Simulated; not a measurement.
**Sc2CO2 MXene monolayer in a perpendicular field**

Aim: how the Sc2CO2 MXene monolayer screens a field along its normal, and what the field does to its bands. A positive field points along +c.

Method: plane-wave DFT, PBE-D3(BJ), built-in PAW.

## Step 1: The structure

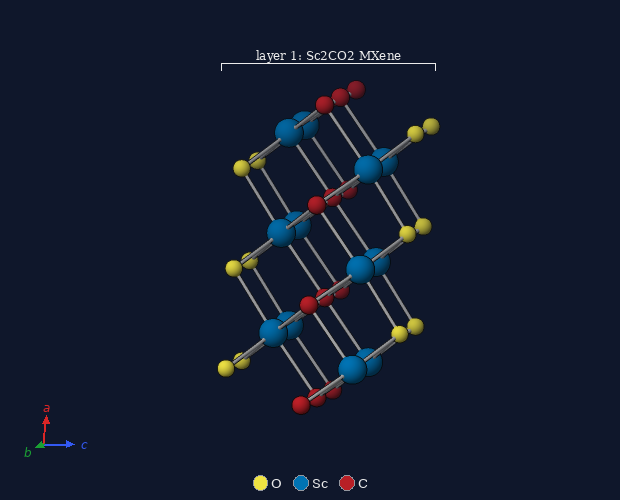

The cell as given, from the side, with the c axis across the page (oxygen yellow, scandium blue, carbon red). 3×2×1 cells are drawn. Some periodic images of atoms are drawn too.

The cell holds 5 atoms: 2 O, 2 Sc and 1 C. Its edges and angles: a = 3.226 Å, b = 3.226 Å, c = 40.650 Å, α = 90.0°, β = 90.0°, γ = 120.0°. Vacuum lies along c.

## Step 2: Relaxation

The starting cell is a guess, so the in-plane lattice and the atoms are relaxed first, with the slab cut off from its images along the normal.

Contents of input.yaml:

```yaml
crystal:
  lattice:
    - [3.22608, 0.0, 0.0]
    - [-1.61304, 2.7938672346, 0.0]
    - [0.0, 0.0, 40.6496756124]
  atoms:
    - { symbol: O, position: [0.3333333333, 0.6666666667, 0.4403479174] }
    - { symbol: Sc, position: [0.6666666667, 0.3333333333, 0.4686854766] }
    - { symbol: C, position: [0.0, 0.0, 0.5] }
    - { symbol: Sc, position: [0.3333333333, 0.6666666667, 0.5313145234] }
    - { symbol: O, position: [0.6666666667, 0.3333333333, 0.5596520826] }
  periodic: [true, true, false]
kpoints:
  mp_grid: { grid: [12, 12, 1] }
hamiltonian:
  xc: pbe
  dispersion: d3bj
scf:
  occupations: { method: fermi_dirac, width: 0.05 }
  convergence: { dr2_threshold: 1.0e-09 }
relax:
  f_tol: 0.004
  max_steps: 90
  cell: {}
output:
  write_potential: true
  write_density: true
  volumetric_format: npy
```

Launch:

```
$ dft run input.yaml --threads 2 --pin off --max-ram 3072MiB --backend cpu --events-out ev --progress --plain --runs-dir out
```

Numbers of over 12 decimals in the logs are rounded to 6 here.

Log:

```text
Warning: relax.cell: scf.convergence.dr2_threshold = 1e-9 eV is looser than the 2.2674413942e-10 eV advised for a relaxation that steers and ends on the stress (1e-10 eV for each atom of the cell: 5, times the square of relax.cell.stress_2d_tol = 0.05 N/m over 14.8 Å (the atoms' height at the walk's start and 5 Å past either face), 3.367e-2 GPa, over a crystal's default 0.05). What an SCF threshold leaves in a stress goes as its square root, and in the free energy as the threshold itself, and one threshold admits the most on a small cell: [figures from the program's tests cut] Set scf.convergence.dr2_threshold to 2.2674413942e-10 eV or tighter. [rest of the remark cut]
Engine: dft, aarch64-unknown-linux-gnu
Pseudopotentials: kind: paw
Pseudopotential: O, paw, valence charge 6, recommended cutoff 420 eV (normal), O.paw
Pseudopotential: Sc, paw, valence charge 11, recommended cutoff 420 eV (normal), Sc.paw
Pseudopotential: C, paw, valence charge 4, recommended cutoff 420 eV (normal), C.paw
Functional definition: PBE
  parameter kappa = 0.804
  parameter beta = 0.066725
  exchange = pbe_x(kappa = kappa, mu = beta*pi^2/3)
  correlation = pbe_c(beta = beta)
Crystal: 5 atoms, lattice volume = 366.385 Å³
Basis set: ecut = 420 eV, 7299 PW (Γ), exchange–correlation on 48×48×576 points (8 copies of the dense FFT grid, shifted against one another)
Bands: 24, of which v1, the nominal top of the filled ones, is band 19 counted from 1 (18 counted from 0)
Symmetry: 12 space group operations
Space group: P-3m1 (ITA 164), of the structure as read, at distance tolerance 7.2e-5 Å
k-points: 19 of 144
Non-local potential: O, projectors of the file, l = 0: 2, l = 1: 2, l = 2: 1
Non-local potential: Sc, projectors of the file, l = 0: 3, l = 1: 2, l = 2: 3, l = 3: 1
Non-local potential: C, projectors of the file, l = 0: 2, l = 1: 2, l = 2: 1
PAW form: soft (Blöchl's): semilocal exchange-correlation on the pseudo side does not see the compensation charge
PAW one-centre angular grid: O, 110 points (default); XC on 64 Gauss nodes
PAW one-centre angular grid: Sc, 590 points (default); XC on 64 Gauss nodes
PAW one-centre angular grid: C, 110 points (default); XC on 64 Gauss nodes
Initial density: superposition of atomic densities (neutral atoms: chi_scale 0, normalization atom), corrected by the library's trained network
Initial wavefunctions: pseudopotential atomic-orbital guess
Functional: x = pbe(κ = 0.804, μ = 0.219515), c = pbe(β = 0.066725)
SCF iter   1: F=—  HF=-5660.326588 eV  |F-HF|=—  |Δ(HF+E_count)|=         —  Δρ=4.56e-3  dr2=2.30e-1  ethr=1.77e-3  ⟨swp⟩=9.3  Hψ=2876  notcnv=0
preconditioner: auto → LDOS  [metal: Δε(μ)=0.033 eV  Ē_g=8.438 eV  σ=0.050 eV  W_gap=0.16  n_scr=24 (ndim 8)  ℏωp=9.1 eV  f_vac=0.807  D(μ)=5.13/eV (n_scr^D=20)  β→1.0]
SCF iter   2: F=—  HF=-5660.310464 eV  |F-HF|=—  |Δ(HF+E_count)|=   1.61e-2  Δρ=2.14e-3  dr2=4.69e-2  ethr=6.06e-4  ⟨swp⟩=2.6  Hψ=723  notcnv=0
SCF iter   3: F=—  HF=-5660.308009 eV  |F-HF|=—  |Δ(HF+E_count)|=   2.45e-3  Δρ=1.21e-3  dr2=1.32e-2  ethr=1.23e-4  ⟨swp⟩=2.2  Hψ=676  notcnv=0
SCF iter   4: F=—  HF=-5660.307369 eV  |F-HF|=—  |Δ(HF+E_count)|=   6.40e-4  Δρ=3.34e-4  dr2=4.48e-4  ethr=3.48e-5  ⟨swp⟩=2.2  Hψ=578  notcnv=0
SCF iter   5: F=—  HF=-5660.307465 eV  |F-HF|=—  |Δ(HF+E_count)|=   9.52e-5  Δρ=1.50e-4  dr2=9.58e-5  ethr=1.18e-6  ⟨swp⟩=3.6  Hψ=1064  notcnv=0
SCF iter   6: F=—  HF=-5660.307394 eV  |F-HF|=—  |Δ(HF+E_count)|=   7.03e-5  Δρ=5.29e-5  dr2=7.77e-6  ethr=2.52e-7  ⟨swp⟩=2.8  Hψ=897  notcnv=0
SCF iter   7: F=—  HF=-5660.307400 eV  |F-HF|=—  |Δ(HF+E_count)|=   5.48e-6  Δρ=1.19e-5  dr2=6.64e-7  ethr=2.04e-8  ⟨swp⟩=3.1  Hψ=1036  notcnv=0
SCF iter   8: F=—  HF=-5660.307400 eV  |F-HF|=—  |Δ(HF+E_count)|=   3.76e-7  Δρ=2.70e-6  dr2=2.85e-8  ethr=1.75e-9  ⟨swp⟩=3.2  Hψ=992  notcnv=0
SCF iter   9: F=—  HF=-5660.307400 eV  |F-HF|=—  |Δ(HF+E_count)|=   1.20e-7  Δρ=5.50e-7  dr2=1.58e-9  ethr=7.51e-11  ⟨swp⟩=3.6  Hψ=1129  notcnv=0
SCF iter  10: F=-5660.307400 eV  HF=-5660.307400 eV  |F-HF|=7.42e-10  |Δ(HF+E_count)|=   2.01e-8  Δρ=1.15e-7  dr2=3.68e-11  ethr=2.63e-12  ⟨swp⟩=11.3  Hψ=3485  notcnv=0
SCF 1 converged in 10 iterations: F = -5660.307400 eV  dr2 = 3.68e-11
  greatest PAW one-centre occupation: 0.998 electrons in one spin orbital (limit 2), on the Sc atom at site 3 (counted from 0), in its partial waves of l = 0
relax step   1: F+E_penalty+E_count = -5660.30740029 eV  Δ(F+E_penalty+E_count) = +0.000e0 eV  max|allowed force component| = 4.992e0 eV/Å  Δτ_max = 0.0000 Å  P = -0.273 N/m  Ω = 366.385 Å³  fix = [c, alpha, beta]  reactions: c -0.000 N/m  (10 SCF iters, accepted)
Crystal: 5 atoms, lattice volume = 372.756 Å³
Basis set: ecut = 420 eV, 7431 PW (Γ), exchange–correlation on 48×48×576 points (8 copies of the dense FFT grid, shifted against one another)
Initial density: handed on by an earlier stage of this run
Initial wavefunctions: those handed on with the density
SCF iter   1: F=—  HF=-5662.562935 eV  |F-HF|=—  |Δ(HF+E_count)|=         —  Δρ=2.56e-2  dr2=3.67e0  ethr=3.10e-3  ⟨swp⟩=16.5  Hψ=3457  notcnv=0
preconditioner: auto → LDOS  [metal: Δε(μ)=0.090 eV  Ē_g=9.315 eV  σ=0.050 eV  W_gap=0.41  n_scr=24 (ndim 8)  ℏωp=9.0 eV  f_vac=0.802  D(μ)=2.62/eV (n_scr^D=14)  β→1.0]
SCF iter   2: F=—  HF=-5662.061307 eV  |F-HF|=—  |Δ(HF+E_count)|=   5.02e-1  Δρ=1.49e-2  dr2=5.23e-1  ethr=3.10e-3  ⟨swp⟩=3.4  Hψ=1089  notcnv=0  defer=2
SCF iter   3: F=—  HF=-5661.969902 eV  |F-HF|=—  |Δ(HF+E_count)|=   9.14e-2  Δρ=4.93e-3  dr2=1.75e-1  ethr=1.38e-3  ⟨swp⟩=2.7  Hψ=1008  notcnv=0  defer=1
SCF iter   4: F=—  HF=-5661.954628 eV  |F-HF|=—  |Δ(HF+E_count)|=   1.53e-2  Δρ=2.34e-3  dr2=3.29e-2  ethr=4.60e-4  ⟨swp⟩=2.7  Hψ=730  notcnv=0  defer=1
SCF iter   5: F=—  HF=-5661.949369 eV  |F-HF|=—  |Δ(HF+E_count)|=   5.26e-3  Δρ=6.45e-4  dr2=1.62e-3  ethr=8.66e-5  ⟨swp⟩=2.6  Hψ=817  notcnv=0
SCF iter   6: F=—  HF=-5661.949641 eV  |F-HF|=—  |Δ(HF+E_count)|=   2.72e-4  Δρ=1.81e-4  dr2=1.93e-4  ethr=4.27e-6  ⟨swp⟩=3.2  Hψ=941  notcnv=0
SCF iter   7: F=—  HF=-5661.949641 eV  |F-HF|=—  |Δ(HF+E_count)|=   2.78e-7  Δρ=4.43e-5  dr2=7.54e-6  ethr=5.08e-7  ⟨swp⟩=3.1  Hψ=892  notcnv=0
SCF iter   8: F=—  HF=-5661.949731 eV  |F-HF|=—  |Δ(HF+E_count)|=   8.98e-5  Δρ=1.67e-5  dr2=7.96e-7  ethr=1.98e-8  ⟨swp⟩=3.0  Hψ=970  notcnv=0
SCF iter   9: F=—  HF=-5661.949729 eV  |F-HF|=—  |Δ(HF+E_count)|=   2.52e-6  Δρ=3.62e-6  dr2=3.29e-8  ethr=2.10e-9  ⟨swp⟩=3.2  Hψ=1007  notcnv=0
SCF iter  10: F=—  HF=-5661.949729 eV  |F-HF|=—  |Δ(HF+E_count)|=   1.14e-7  Δρ=7.30e-7  dr2=1.21e-9  ethr=8.67e-11  ⟨swp⟩=3.3  Hψ=1026  notcnv=0
[...]
SCF iter   6: F=—  HF=-5662.113241 eV  |F-HF|=—  |Δ(HF+E_count)|=   2.37e-6  Δρ=8.62e-5  dr2=3.69e-5  ethr=1.05e-6  ⟨swp⟩=3.2  Hψ=854  notcnv=0
SCF iter   7: F=—  HF=-5662.113269 eV  |F-HF|=—  |Δ(HF+E_count)|=   2.88e-5  Δρ=2.01e-5  dr2=1.57e-6  ethr=9.72e-8  ⟨swp⟩=2.9  Hψ=841  notcnv=0
SCF iter   8: F=—  HF=-5662.113272 eV  |F-HF|=—  |Δ(HF+E_count)|=   2.24e-6  Δρ=6.09e-6  dr2=1.02e-7  ethr=4.12e-9  ⟨swp⟩=2.9  Hψ=947  notcnv=0
SCF iter   9: F=—  HF=-5662.113272 eV  |F-HF|=—  |Δ(HF+E_count)|=   1.16e-7  Δρ=1.33e-6  dr2=4.46e-9  ethr=2.69e-10  ⟨swp⟩=3.2  Hψ=996  notcnv=0
SCF iter  10: F=-5662.113272 eV  HF=-5662.113272 eV  |F-HF|=4.08e-9  |Δ(HF+E_count)|=   3.21e-8  Δρ=2.55e-7  dr2=1.46e-10  ethr=2.63e-12  ⟨swp⟩=11.3  Hψ=3546  notcnv=0
SCF 3 converged in 10 iterations: F = -5662.113272 eV  dr2 = 1.46e-10
relax step   3: F+E_penalty+E_count = -5662.11327173 eV  Δ(F+E_penalty+E_count) = -1.635e-1 eV  max|allowed force component| = 8.695e-1 eV/Å  Δτ_max = 0.0671 Å  P = -1.880 N/m  Ω = 369.687 Å³  energy of the carried Pulay correction = -1.688e-3 eV  fix = [c, alpha, beta]  reactions: c -0.000 N/m  (10 SCF iters, accepted)
[...]
relax step   4: F+E_penalty+E_count = -5662.20564944 eV  Δ(F+E_penalty+E_count) = -9.238e-2 eV  max|allowed force component| = 1.397e-1 eV/Å  Δτ_max = 0.1091 Å  P = +0.341 N/m  Ω = 362.202 Å³  energy of the carried Pulay correction = +2.161e-3 eV  fix = [c, alpha, beta]  reactions: c +0.000 N/m  (11 SCF iters, accepted)
[...]
relax step   5: F+E_penalty+E_count = -5662.20955582 eV  Δ(F+E_penalty+E_count) = -3.906e-3 eV  max|allowed force component| = 4.496e-2 eV/Å  Δτ_max = 0.0314 Å  P = -0.004 N/m  Ω = 362.068 Å³  energy of the carried Pulay correction = +2.230e-3 eV  fix = [c, alpha, beta]  reactions: c -0.000 N/m  (10 SCF iters, accepted)
[...]
relax step   6: F+E_penalty+E_count = -5662.20912358 eV  Δ(F+E_penalty+E_count) = +4.322e-4 eV  max|allowed force component| = 2.783e-2 eV/Å  Δτ_max = 0.0080 Å  P = -0.107 N/m  Ω = 363.050 Å³  energy of the carried Pulay correction = +1.721e-3 eV  fix = [c, alpha, beta]  reactions: c -0.000 N/m  (9 SCF iters, accepted)
[...]
relax step   7: F+E_penalty+E_count = -5662.20960760 eV  Δ(F+E_penalty+E_count) = -4.840e-4 eV  max|allowed force component| = 1.355e-3 eV/Å  Δτ_max = 0.0042 Å  P = +0.015 N/m  Ω = 362.429 Å³  energy of the carried Pulay correction = +2.043e-3 eV  fix = [c, alpha, beta]  reactions: c +0.000 N/m  (8 SCF iters, accepted)
Initial wavefunctions: pseudopotential atomic-orbital guess (no wavefunctions were taken with the density)
iter 1 solved again at ethr=7.68e-8 eV; its pass at ethr=3.10e-3 eV (dr2=2.92e-5 eV) is discarded
SCF iter   1: F=—  HF=-5662.207916 eV  |F-HF|=—  |Δ(HF+E_count)|=         —  Δρ=3.02e-5  dr2=5.02e-7  ethr=7.68e-8  ⟨swp⟩=5.9  Hψ=4830  notcnv=0
preconditioner: auto → LDOS  [metal: Δε(μ)=0.058 eV  Ē_g=9.087 eV  σ=0.050 eV  W_gap=0.26  n_scr=24 (ndim 8)  ℏωp=9.1 eV  f_vac=0.802  D(μ)=3.31/eV (n_scr^D=16)  β→1.0]
SCF iter   2: F=—  HF=-5662.207893 eV  |F-HF|=—  |Δ(HF+E_count)|=   2.27e-5  Δρ=1.20e-5  dr2=3.61e-7  ethr=1.32e-9  ⟨swp⟩=3.2  Hψ=1006  notcnv=0
SCF iter   3: F=—  HF=-5662.207893 eV  |F-HF|=—  |Δ(HF+E_count)|=   4.57e-8  Δρ=2.34e-6  dr2=2.45e-8  ethr=9.49e-10  ⟨swp⟩=2.6  Hψ=781  notcnv=0
SCF iter   4: F=—  HF=-5662.207893 eV  |F-HF|=—  |Δ(HF+E_count)|=   6.80e-8  Δρ=1.15e-6  dr2=7.52e-9  ethr=6.44e-11  ⟨swp⟩=3.2  Hψ=944  notcnv=0
SCF iter   5: F=—  HF=-5662.207893 eV  |F-HF|=—  |Δ(HF+E_count)|=   1.49e-8  Δρ=7.35e-7  dr2=3.41e-9  ethr=1.98e-11  ⟨swp⟩=2.1  Hψ=635  notcnv=0
SCF iter   6: F=-5662.207893 eV  HF=-5662.207893 eV  |F-HF|=8.69e-9  |Δ(HF+E_count)|=   1.71e-8  Δρ=2.23e-7  dr2=2.94e-10  ethr=2.63e-12  ⟨swp⟩=12.3  Hψ=3844  notcnv=0
SCF 8 converged in 6 iterations: F = -5662.207893 eV  dr2 = 2.94e-10
relax step   8: F+E_penalty+E_count = -5662.20789324 eV  Δ(F+E_penalty+E_count) = +1.714e-3 eV  max|allowed force component| = 1.261e-3 eV/Å  Δτ_max = 0.0000 Å  P = -0.038 N/m  Ω = 362.429 Å³  fix = [c, alpha, beta]  reactions: c -0.000 N/m  stress off target by 3.76e-2 N/m on what of the cell is left free  SCF on the basis re-selected at this cell (its energy is not comparable with the rows above)  (6 SCF iters)
basis re-selected at this cell: Δ(F+E_penalty+E_count) = +1.714e-3 eV, ΔP = -0.053 N/m vs the last step (what re-selecting the basis moved, of the pressure what is left beyond the Pulay correction that the steps carried, after the strain that the cell walked since its last selection, with what the two solves' SCF thresholds leave and, on support functions, any second-order correction that the steps lacked; it is no m [...]
WARN: The output density's exchange-correlation potential varies sharply where the density is thin. Do not read a vacuum level from v_tot or v_xc, or from such a field of the output density. On a cell that repeats whose density bears no net charge and no dipole along the vacuum's axis use v_es (v_loc + v_h of the components); under efield.dipole_correction with no amplitude use v_es + v_field, which holds any externa [...]
SCF converged after 6 iterations
Free energy (F): -5662.207893 eV
Harris-Foulkes:  -5662.207893 eV  (|F-HF|=8.69e-9)
Internal energy: -5662.182037 eV  (E = F + TS)
E sigma→0 (E₀):  -5662.194965 eV
Entropy (-TS):   -0.025857 eV (-5.171 meV/atom)
Fermi energy:    -6.527480 eV
--- Per-component energies (eV) ---
  E_band       = -878.287107
  E_kinetic    = 960.064858
  E_local      = -118902.558762  (includes V_loc(G=0)·N_el)
  E_nonlocal   = 282.635345
  E_hartree    = 58797.600508
  E_xc         = -405.795288
  E_vxc        = -508.058935  (∫ρ·V_xc dr)
  E_paw        = -2323.283475  (= ΣΔE_a)
  E_vpaw       = -305.576379  (= ΣTr[D̂ρ^β])
  E_aug_tail   = 0.004897  (compensation charges beyond the density's cutoff)
  E_ewald      = 55930.032881
  E_disp       = -0.882999  (pairwise vdW)
  E_smearing   = -0.025857  (= −TS)
  E_closure    = 0.000000  (closes the sum)
  Σ components = -5662.207893   (vs F -5662.207893, Δ=0.00e0)
--- Forces (eV/Å), atoms counted from 1 ---
  atom   1  O      0.00000000    -0.00000000    -0.00126099
  atom   2  Sc     0.00000000     0.00000000     0.00090091
  atom   3  C     -0.00000000    -0.00000000     0.00000000
  atom   4  Sc    -0.00000000    -0.00000000    -0.00090091
  atom   5  O     -0.00000000     0.00000000     0.00126099
  max |Σ_I F_I| component: 8.33e-17 eV/Å
--- 2D stress c σ (N/m, compression-positive) ---
       -0.037629      -0.000000       0.000000
        0.000000      -0.037629       0.000000
        0.000000       0.000000      -0.000000
  P = ½ c Tr σ = -0.0376 N/m
--- Band table (eV; the first three rows and the last of 19) ---
  k-point 0: bands = [... 15 lower, -9.5703, -9.2921, -6.7900, -4.7877, -4.7877, -2.3619, -2.3619, -2.0166, ... 1 higher]
  k-point 1: bands = [... 15 lower, -9.5246, -9.2223, -6.6725, -5.2407, -4.9516, -2.3888, -2.2713, -2.1862, ... 1 higher]
  k-point 2: bands = [... 15 lower, -9.4018, -9.0507, -6.4926, -6.2095, -5.3003, -2.6645, -2.2059, -2.0630, ... 1 higher]
  k-point 18: bands = [... 15 lower, -8.8693, -8.8693, -7.6375, -7.4661, -7.4661, -2.9022, -2.0959, -2.0445, ... 1 higher]
  the weakly bound empty levels are not read free of the cell's end (no_gap_told)
--- Relaxed structure (7 steps of the walk, 7 accepted, 1 SCFs on fresh bases) ---
  F+E_penalty+E_count = -5662.20789324 eV   max|allowed force component| = 1.261e-3 eV/Å   (the final SCF, on the basis selected at the relaxed cell)
  cell:  # Å, volume = 362.4289 Å³
    - [3.208615, 0, 0]
    - [-1.604307, 2.778742, 0]
    - [0, 0, 40.6496756124]
  atoms:
    - { symbol: O, position: [0.333333, 0.666667, 0.440001] }
    - { symbol: Sc, position: [0.666667, 0.333333, 0.458684] }
    - { symbol: C, position: [0, 0, 0.5] }
    - { symbol: Sc, position: [0.333333, 0.666667, 0.541316] }
    - { symbol: O, position: [0.666667, 0.333333, 0.559999] }
```

Elapsed: 48 s, on 2 threads of Arm Neoverse V1, shared host; peak memory 0.67 GiB; 95 s of CPU time.

Relaxation path:

```csv
step,energy less that of the first step (eV),largest force component (eV/Å),volume (Å³)
1,0.0000,4.9922,366.39
2,-1.6423,1.6505,372.76
3,-1.8059,0.8695,369.69
4,-1.8982,0.1397,362.20
5,-1.9022,0.0450,362.07
6,-1.9017,0.0278,363.05
7,-1.9022,0.0014,362.43
8*,-1.9005,0.0013,362.43
```

Relaxation steps marked * repeat the geometry before them on a plane-wave basis chosen anew for their cell, so energy and pressure can jump there.

The run keeps the 12 symmetry operations that it works with, so distortions that break them were not tested.

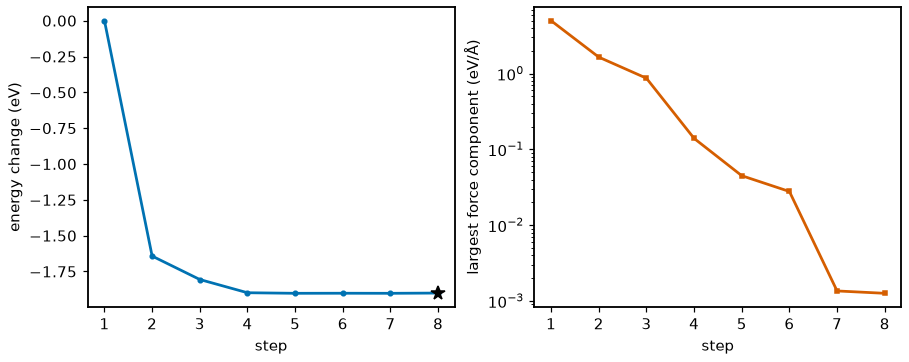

Energy and largest force along the relaxation. Stars mark steps on a basis chosen anew.

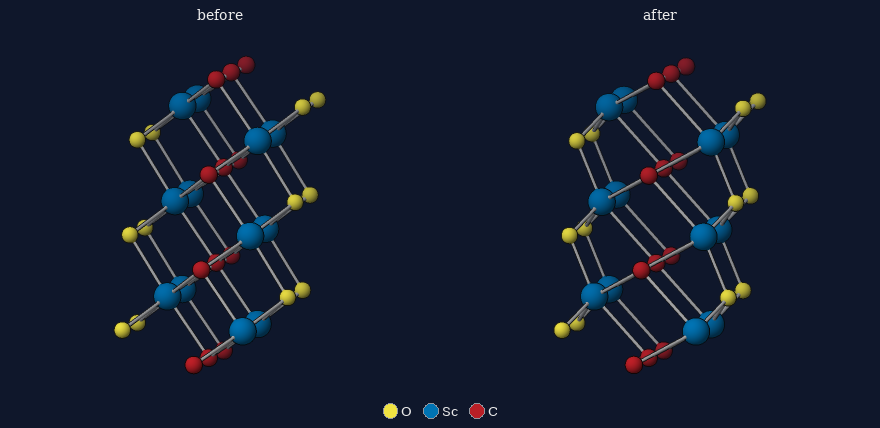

The structure before and after the relaxation, drawn at the same scale.

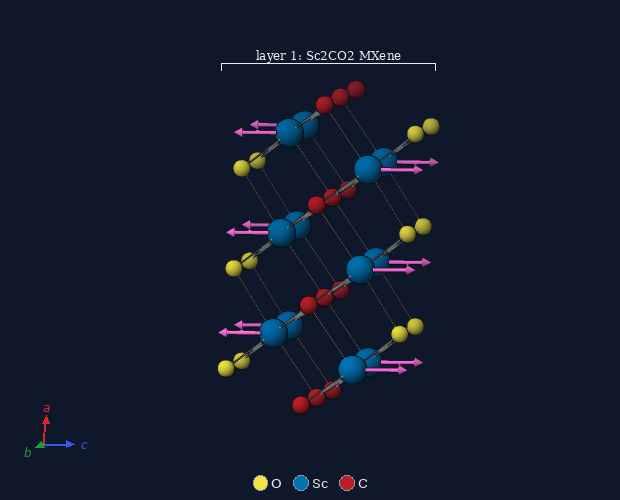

Displacements in the relaxation, exaggerated, measured against the changing cell; the longest in the cell stands for 0.41 Å. 3×2×1 cells are drawn. Some periodic images of atoms are drawn too.

```csv
cell as run,before,after,change
a (Å),3.226,3.209,-0.5 %
b (Å),3.226,3.209,-0.5 %
```

The atoms that moved most (Å, along periodic axes as changes of fractional coordinates times the final cell, across vacuum about the mean position):

```csv
atom,dx,dy,dz,length
Sc2,0.000,0.000,-0.407,0.407
Sc4,0.000,0.000,0.407,0.407
O5,0.000,0.000,0.014,0.014
O1,0.000,0.000,-0.014,0.014
```

Final coordinates:

```xyz
5
Lattice="3.2086 0.0000 0.0000 -1.6043 2.7787 0.0000 0.0000 0.0000 40.6497" Properties=species:S:1:pos:R:3
O     0.0000    1.8525   17.8859
Sc    1.6043    0.9262   18.6454
C     0.0000    0.0000   20.3248
Sc    0.0000    1.8525   22.0043
O     1.6043    0.9262   22.7638
```

Numbers from this step:

- energy at zero smearing: -5662.1950 eV

The lattice constant a goes from 3.226 to 3.209 Å.

(Part 1 of 2 ends here.)

[Logs are printed without paths, hosts, clocks, repeated set-up lines and the standing remarks that a program may print on its own settings, such as how far it seeks lower states.]

[Hosts, paths, dates, database ids (printed as entryN), source tags and the programs' standing remarks are cut or masked in the printed files.]

[Maps of the electrostatic potential energy from the program leave out the sawtooth potential of an applied field or a dipole correction, so their vacuum need not be flat; planar profiles and work functions include it.]
